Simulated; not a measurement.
```yaml
atoms:
  - { symbol: C, position_ang: [0.4506, -0.4082, -0.0454] }
  - { symbol: Al, position_ang: [-1.3995, -1.0236, 0.2212] }
  - { symbol: B, position_ang: [0.9567, 0.5556, 0.7983] }
  - { symbol: F, position_ang: [1.2307, 1.4507, 1.6857] }
  - { symbol: H, position_ang: [0.9545, -0.9027, -0.8815] }
```

Geometry: B3LYP-D3(BJ)/def2-SVP.

Computed with isolated molecule in a Gaussian basis; Kohn-Sham density functional theory, functional PBE0.

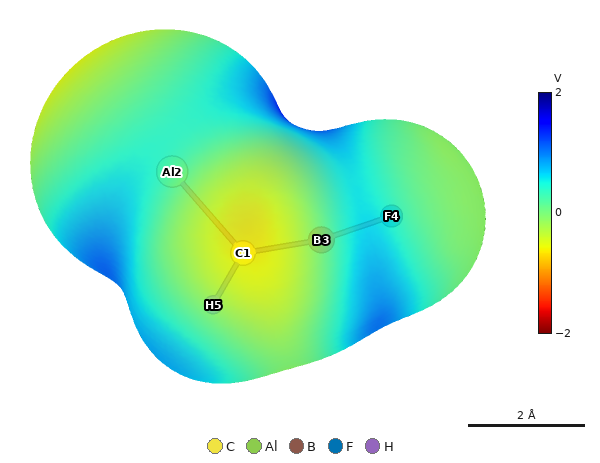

CHAlBF. The molecular electrostatic potential painted on the density surface at 0.001 e/bohr³, seen at a tilt; red is negative and blue positive.

### Describe the electrostatic potential map.

The most negative region (about −0.7 V) lies over the π face of C1, the most positive (about +1.5 V) over Al2 and B3.

The run behind this (5 atoms in its input) took 13 s (wall time) on one thread of AMD EPYC (Zen 3). The host was shared, so the time is rough. The program was a development build.
